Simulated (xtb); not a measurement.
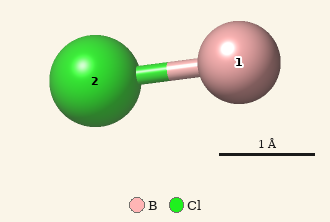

*The structure (ball-and-stick view, seen at a tilt; atoms are numbered from 1 in the order of the input).*

Bond lengths as drawn: B–Cl 1.58 Å.

## Run report: BCl, frequency calculation

The run: frequency calculation of BCl, SMILES [B]Cl. Method and program: GFN2-xTB (xtb 6.7.1 later snapshot).

The geometry was optimised with GFN2-xTB.

Input file (geom.xyz):
```
2

B      0.00000     0.00000    -0.00019
Cl     0.00000     0.00000     1.57872
```

File xcontrol:
```
$symmetry
   desy=0.01
$end
```

Run on 1 thread of Arm Neoverse V1, 24 GiB of memory available, shared host.

Command:
```bash
xtb geom.xyz -I xcontrol --hess --gfn 2 --parallel 1 > out.txt 2> xtb.err
```

Output:
```
* xtb version 6.7.1
   ID    Z sym.   atoms
    1    5 B      1
    2   17 Cl     2

           -------------------------------------------------
          |                Calculation Setup                |
           -------------------------------------------------

          program call               : xtb geom.xyz -I xcontrol --hess --gfn 2 --parallel 1
          coordinate file            : geom.xyz
          omp threads                :                     1

           -------------------------------------------------
          |                 G F N 2 - x T B                 |
           -------------------------------------------------

      * Hamiltonian:
        H0-scaling (s, p, d)           1.850000    2.230000    2.230000
        zeta-weighting                 0.500000
      * Dispersion:
        s8                             2.700000
        a1                             0.520000
        a2                             5.000000
        s9                             5.000000
      * Repulsion:
        kExp                           1.500000    1.000000
        rExp                           1.000000
      * Coulomb:
        alpha                          2.000000
        third order                    shell-resolved
        anisotropic                    true
        a3                             3.000000
        a5                             4.000000
        cn-shift                       1.200000
        cn-exp                         4.000000
        max-rad                        5.000000

          ...................................................
          :                      SETUP                      :
          :.................................................:
          :  # basis functions                  14          :
          :  # atomic orbitals                  13          :
          :  # shells                            5          :
          :  # electrons                        10          :
          :  max. iterations                   250          :
          :  Hamiltonian                  GFN2-xTB          :
          :  restarted?                      false          :
          :  GBSA solvation                  false          :
          :  PC potential                    false          :
          :  electronic temp.          300.0000000     K    :
          :  accuracy                    1.0000000          :
          :  -> integral cutoff          0.2500000E+02      :
          :  -> integral neglect         0.1000000E-07      :
          :  -> SCF convergence          0.1000000E-05 Eh   :
          :  -> wf. convergence          0.1000000E-03 e    :
          :  Broyden damping             0.4000000          :
          :  net charge                          0          :
          :  unpaired electrons                  0          :
          ...................................................

 iter      E             dE          RMSdq      gap      omega  full diag
   1     -5.7220594 -0.572206E+01  0.151E+01    2.28       0.0  T
   2     -5.7235900 -0.153058E-02  0.894E+00    2.41       1.0  T
   3     -5.7220094  0.158058E-02  0.184E+00    2.84       1.0  T
   4     -5.7248085 -0.279914E-02  0.641E-01    2.84       1.0  T
   5     -5.7249218 -0.113215E-03  0.397E-01    2.86       1.0  T
   6     -5.7251222 -0.200483E-03  0.844E-02    2.89       1.0  T
   7     -5.7251313 -0.909668E-05  0.588E-02    2.90       1.2  T
   8     -5.7251345 -0.318687E-05  0.166E-03    2.90      42.5  T
   9     -5.7251345 -0.253918E-08  0.675E-04    2.90     104.7  T
  10     -5.7251345 -0.266685E-09  0.238E-05    2.90    2968.6  T

   *** convergence criteria satisfied after 10 iterations ***

         #    Occupation            Energy/Eh            Energy/eV
      -------------------------------------------------------------
         1        2.0000           -1.0679879             -29.0614
         2        2.0000           -0.4944812             -13.4555
         3        2.0000           -0.4690832             -12.7644
         4        2.0000           -0.4690832             -12.7644
         5        2.0000           -0.3345930              -9.1047 (HOMO)
         6                         -0.2280350              -6.2051 (LUMO)
         7                         -0.2280350              -6.2051
         8                         -0.0205937              -0.5604
         9                          0.0002297               0.0063
        10                          0.0002297               0.0063
       ...                                ...                  ...
        13                          0.6656390              18.1130
      -------------------------------------------------------------
                  HL-Gap            0.1065580 Eh            2.8996 eV
             Fermi-level           -0.2813140 Eh           -7.6549 eV

 SCC (total)                   0 d,  0 h,  0 min,  0.001 sec
 SCC setup                      ...        0 min,  0.000 sec (  4.120%)
 Dispersion                     ...        0 min,  0.000 sec (  1.183%)
 classical contributions        ...        0 min,  0.000 sec (  0.391%)
 integral evaluation            ...        0 min,  0.000 sec ( 12.354%)
 iterations                     ...        0 min,  0.001 sec ( 65.040%)
 molecular gradient             ...        0 min,  0.000 sec ( 10.965%)
 printout                       ...        0 min,  0.000 sec (  5.179%)

         :::::::::::::::::::::::::::::::::::::::::::::::::::::
         ::                     SUMMARY                     ::
         :::::::::::::::::::::::::::::::::::::::::::::::::::::
         :: total energy              -5.703915346357 Eh    ::
         :: gradient norm              0.000053655260 Eh/a0 ::
         :: HOMO-LUMO gap              2.899591790101 eV    ::
         ::.................................................::
         :: SCC energy                -5.725134521364 Eh    ::
         :: -> isotropic ES            0.002576910240 Eh    ::
         :: -> anisotropic ES         -0.003367609203 Eh    ::
         :: -> anisotropic XC         -0.010834135428 Eh    ::
         :: -> dispersion             -0.000591916020 Eh    ::
         :: repulsion energy           0.021219175006 Eh    ::
         :: add. restraining           0.000000000000 Eh    ::
         :: total charge               0.000000000000 e     ::
         :::::::::::::::::::::::::::::::::::::::::::::::::::::

           -------------------------------------------------
          |                Numerical Hessian                |
           -------------------------------------------------
step length          :   0.00500
SCC accuracy         :   0.30000
Hessian scale factor :   1.00000
frozen atoms in %    :   0.00000    0
RMS gradient         :   0.00005

writing file <hessian>, containing the non-mass-weighted Hessian matrix in atomic units (Eₕ/Bohr²).

 vibrational frequencies (cm⁻¹)
eigval :        0.00     0.00     0.00     0.00     0.00  1100.35
           -------------------------------------------------
          |                Property Printout                |
           -------------------------------------------------

    * Orbital Energies and Occupations

         #    Occupation            Energy/Eh            Energy/eV
      -------------------------------------------------------------
         1        2.0000           -1.0679879             -29.0614
         2        2.0000           -0.4944812             -13.4555
         3        2.0000           -0.4690833             -12.7644
         4        2.0000           -0.4690833             -12.7644
         5        2.0000           -0.3345932              -9.1047 (HOMO)
         6                         -0.2280352              -6.2052 (LUMO)
         7                         -0.2280352              -6.2052
         8                         -0.0205937              -0.5604
         9                          0.0002298               0.0063
Molecule has the following symmetry elements: (Cinf) (sigma)
It seems to be the Cinfv point group
        10                          0.0002298               0.0063
        11                          0.0215048               0.5852
        12                          0.0215048               0.5852
        13                          0.6656389              18.1130
      -------------------------------------------------------------
                  HL-Gap            0.1065581 Eh            2.8996 eV
             Fermi-level           -0.2813142 Eh           -7.6549 eV

     #   Z          covCN         q      C6AA      α(0)
     1   5          0.825     0.133    60.618    16.381
     2  17          0.825    -0.133   103.222    15.542

 Mol. C6AA /au·bohr⁶  :        315.637359
 Mol. C8AA /au·bohr⁸  :      12911.610677
 Mol. α(0) /au        :         31.923377

Wiberg/Mayer (AO) data.
largest (>0.10) Wiberg bond orders for each atom

 ---------------------------------------------------------------------------
     #   Z sym  total        # sym  WBO       # sym  WBO       # sym  WBO
 ---------------------------------------------------------------------------
     1   5      1.487 --     2      1.487
     2  17      1.487 --     1      1.487
 ---------------------------------------------------------------------------

Topologies differ in total number of bonds
Writing topology from bond orders to xtbtopo.mol

molecular dipole:
                 x           y           z       tot (Debye)
 q only:       -0.000      -0.000      -0.397
   full:        0.000       0.000       1.100       2.795
molecular quadrupole (traceless):
                xx          xy          yy          xz          yz          zz
 q only:        0.592      -0.000       0.592      -0.000      -0.000      -1.185
  q+dip:       -0.509       0.000      -0.509       0.000       0.000       1.018
   full:        0.312      -0.000       0.312      -0.000      -0.000      -0.625

           -------------------------------------------------
          |               Frequency Printout                |
           -------------------------------------------------
 vibrational frequencies (cm⁻¹)
eigval :        0.00     0.00     0.00     0.00     0.00  1100.35
 reduced masses (amu)
    1:     12.91    2:     12.91    3:     23.13    4:     23.13    5:     23.13    6:     12.91
 IR intensities (km·mol⁻¹)
    1:     15.38    2:     15.38    3:      0.00    4:      0.00    5:      0.00    6:      9.41
 Raman intensities (Ä⁴*amu⁻¹)
    1:      0.00    2:      0.00    3:      0.00    4:      0.00    5:      0.00    6:      0.00
 output can be read by thermo (or use thermo option).
 writing <g98.out> molden fake output.
 recommended (thermochemical) frequency scaling factor: 1.0
           -------------------------------------------------
          |             Thermodynamic Functions             |
           -------------------------------------------------

cin symmetry found (for desy threshold:  0.10E-01) used in thermo

          ...................................................
          :                      SETUP                      :
          :.................................................:
          :  # frequencies                           1      :
          :  # imaginary freq.                       0      :
          :  linear?                              true      :
          :  only rotor calc.                    false      :
          :  symmetry                              cin      :
          :  rotational number                       1      :
          :  scaling factor                  1.0000000      :
          :  rotor cutoff                   50.0000000 cm⁻¹ :
          :  imag. cutoff                  -20.0000000 cm⁻¹ :
          :.................................................:

    mode    ω/cm⁻¹     T·S(HO)/kcal·mol⁻¹    T·S(FR)/kcal·mol⁻¹   T·S(vib)
   ------------------------------------------------------------------------
   ------------------------------------------------------------------------

   temp. (K)  partition function   enthalpy   heat capacity  entropy
                                   cal/mol     cal/K/mol   cal/K/mol   J/K/mol
 298.15  VIB   1.00                   15.625      0.280      0.062
         ROT   254.                  592.485      1.987     12.990
         INT   255.                  608.110      2.267     13.052
         TR   0.963E+25             1481.212      4.968     37.420
         TOT                        2089.3228     7.2349    50.4727   211.1779

       T/K    H(0)-H(T)+PV         H(T)/Eh          T*S/Eh         G(T)/Eh
   ------------------------------------------------------------------------
    298.15    0.332955E-02    0.583634E-02    0.239812E-01   -0.181449E-01
   ------------------------------------------------------------------------

         :::::::::::::::::::::::::::::::::::::::::::::::::::::
         ::                  THERMODYNAMIC                  ::
         :::::::::::::::::::::::::::::::::::::::::::::::::::::
         :: total free energy          -5.722060235767 Eh   ::
         ::.................................................::
         :: total energy               -5.703915346358 Eh   ::
         :: zero point energy           0.002506790367 Eh   ::
         :: G(RRHO) w/o ZPVE           -0.020651679776 Eh   ::
         :: G(RRHO) contrib.           -0.018144889410 Eh   ::
         :::::::::::::::::::::::::::::::::::::::::::::::::::::

           -------------------------------------------------
          | TOTAL ENERGY               -5.703915346358 Eh   |
          | TOTAL ENTHALPY             -5.698079008171 Eh   |
          | TOTAL FREE ENERGY          -5.722060235767 Eh   |
          | GRADIENT NORM               0.000053830462 Eh/α |
          | HOMO-LUMO GAP               2.899592244589 eV   |
           -------------------------------------------------

------------------------------------------------------------------------
------------------------------------------------------------------------
 total:
 *  cpu-time:     0 d,  0 h,  0 min,  0.017 sec
 * ratio c/w:     1.000 speedup
 SCF:
 *  cpu-time:     0 d,  0 h,  0 min,  0.001 sec
 * ratio c/w:     0.999 speedup
 analytical hessian:
 *  cpu-time:     0 d,  0 h,  0 min,  0.008 sec
 * ratio c/w:     1.000 speedup
```

File vibspectrum:
```
$vibrational spectrum
#  mode     symmetry     wave number   IR intensity    selection rules
#                         cm**(-1)      (km*mol⁻¹)        IR
     1                       0.00         0.00000          -
     2                       0.00         0.00000          -
     3                       0.00         0.00000          -
     4                       0.00         0.00000          -
     5                       0.00         0.00000          -
     6        a           1100.35         9.41287         YES
$end
```

Standard error:
```
normal termination of xtb
```

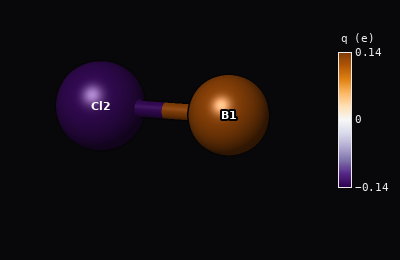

*Mulliken charges, as the colour of each atom (ball-and-stick view, seen at a tilt; atoms are numbered from 1 in the order of the input).*

By element: B +0.13 and Cl −0.13 e.

Key numbers:

```json
{"quantity": "outcome", "value": "converged"}
{"quantity": "electrons treated", "value": "10"}
{"quantity": "total energy", "value": "−5.703915 hartree"}
{"quantity": "dispersion energy", "value": "−0.000592 hartree"}
{"quantity": "basis functions", "value": "14"}
{"quantity": "HOMO", "value": "−9.10 eV"}
{"quantity": "LUMO", "value": "−6.21 eV"}
{"quantity": "zero-point energy", "value": "0.002507 hartree"}
{"quantity": "dipole moment", "value": "2.80 D"}
{"quantity": "wavenumbers, lowest and highest", "value": "1100 cm⁻¹"}
{"quantity": "peak memory", "value": "0.072 GiB"}
```

Remarks:

Settings chosen away from the usual ones: method = gfn2-xtb; task = frequencies; x = {"symmetry_threshold": 0.01}; geo = {"prev": "A"}.
